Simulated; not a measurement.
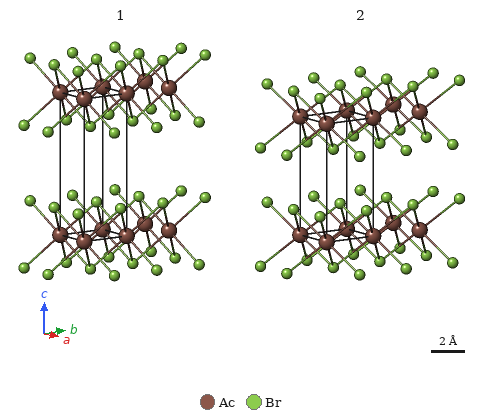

Two geometries of crystalline AcBr2 (built on the CdI2 type) (coarse preliminary run), drawn at one scale. One is the start of a relaxation, the other its converged end. The picture is a ball-and-stick view of the cell of the calculation, repeated 1 × 2 × 1 with one cell outlined, seen slightly off an axis.

Computed with an electronic-structure code, DFT PBEsol, scalar-relativistic, plane waves, PAW. (plane-wave cutoff 600 eV; k-point mesh 6 × 6 × 4; occupations gaussian; smearing width 0.05 eV; no spin polarisation; cell relaxed at fixed volume; force threshold 0.04 eV/Å; at most 40 steps)

Q: Which one is relaxed?

A: Structure 1 is the relaxed one. Over 4 accepted moves (5 points after the start) the energy falls by 101 meV per atom. The largest force component goes from 0.41 to 0.031 eV/Å. Pressure: −3.59 GPa at the start and −0.06 GPa at the end. The SCF was repeated once at an unchanged geometry on a basis and grid sized afresh for the cell, which shifted the energy by 0.6 meV per atom at most. The largest moves relative to the cell, 0.27 Å, are those of Br atoms. Ac stays in place. The drawn cell changes at constant volume: a = b 4.570 → 4.163 Å (−8.9 %), c 7.372 → 8.883 Å (+20.5 %). Among the contacts that change: Ac–Br 3.227 → 3.105 Å. Among the angles between lasting bonds that change: Br–Ac–Br 90.2° → 84.2°, Br–Ac–Br 89.8° → 95.8°, Ac–Br–Ac 90.2° → 84.2°. The space group stays P-3m1 (No. 164).

Limits of the set-up: an odd number of electrons was run without spin polarisation, which fails if the electron would localise.

The PBEsol fixed-volume relaxation behind this (3 atoms in its input) took 23 s of wall time on 4 threads (processor not recorded). The program was a development build.
